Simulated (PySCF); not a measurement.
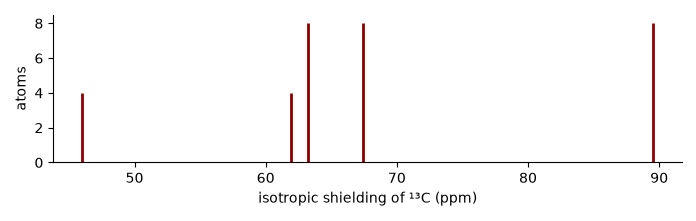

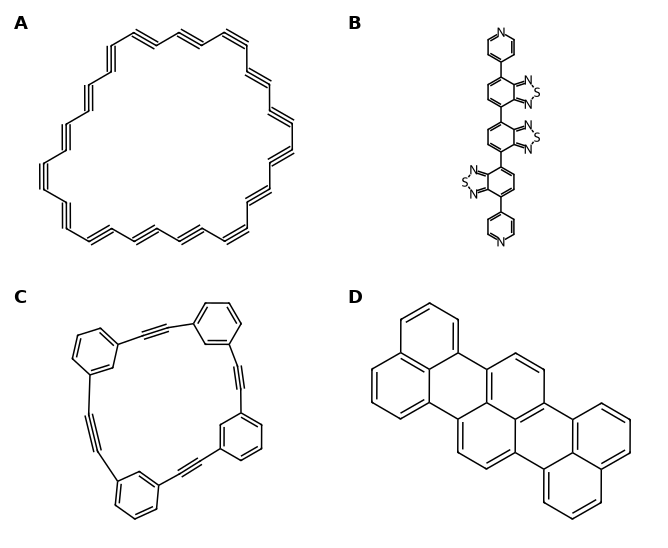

The sticks are computed shieldings of one of the molecules, for one fixed geometry (GFN2-xTB) without averaging over rotations. Low shielding means a high chemical shift. Method: GIAO KT3/pcSseg-1 NMR shielding, non-relativistic, gas phase (PySCF 2.14.0).

Question: Which molecule gives this pattern?

Answer: C, `C1#Cc2cccc(c2)C#Cc2cccc(c2)C#Cc2cccc(c2)C#Cc2cccc1c2`. Its 32 C atoms give lines at 46.0 (4 atoms), 61.9 (4 atoms), 63.3 (8 atoms), 67.4 (8 atoms), 89.6 (8 atoms) ppm.

Cost: 4 timed runs behind this (KT3/pcSseg-1 NMR shielding; inputs of 32 to 53 atoms) took 43 to 79 s of wall time each, on 2 threads of various Arm Neoverse processors. The hosts were shared, so the times are rough.
